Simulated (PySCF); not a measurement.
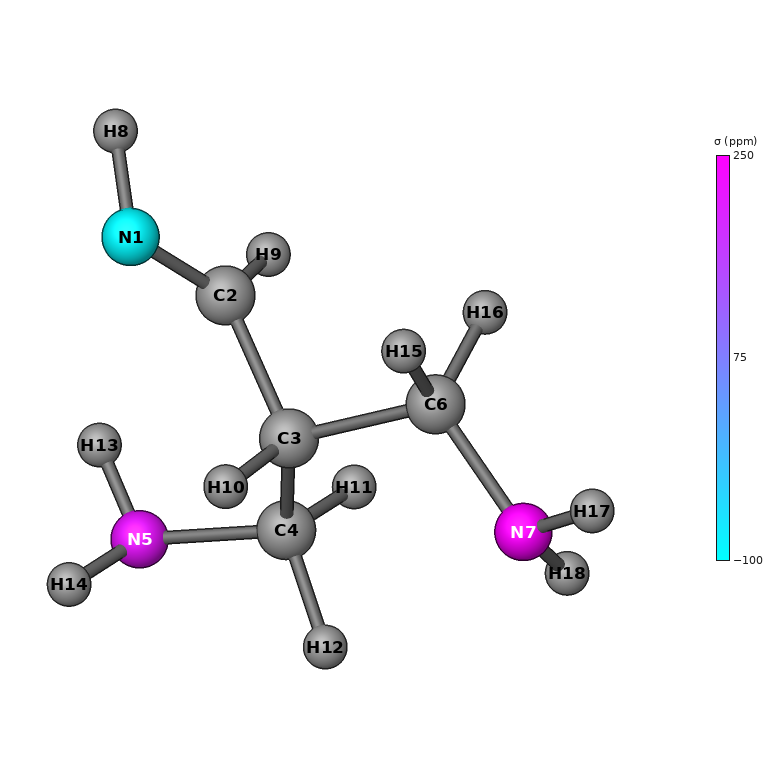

Atoms are coloured by their isotropic NMR shieldings (N only, the others grey). Geometry: a frame of a GFN2-xTB molecular-dynamics simulation, not a minimum. Level of theory: GIAO PBE0/pcSseg-1 NMR shielding, non-relativistic, gas phase (PySCF 2.14.0).

Give the isotropic NMR shieldings of the N atoms atom by atom.

```tsv
atom	σ (ppm)
N1	−90.8
N5	218.3
N7	246.9
```

Run time: the PBE0/pcSseg-1 NMR shielding run behind this (18 atoms in its input) took 20 s of wall time on one thread of Intel Xeon Platinum 8375C, with a peak memory of 0.81 GiB. The host was shared with other jobs, which can slow a run.
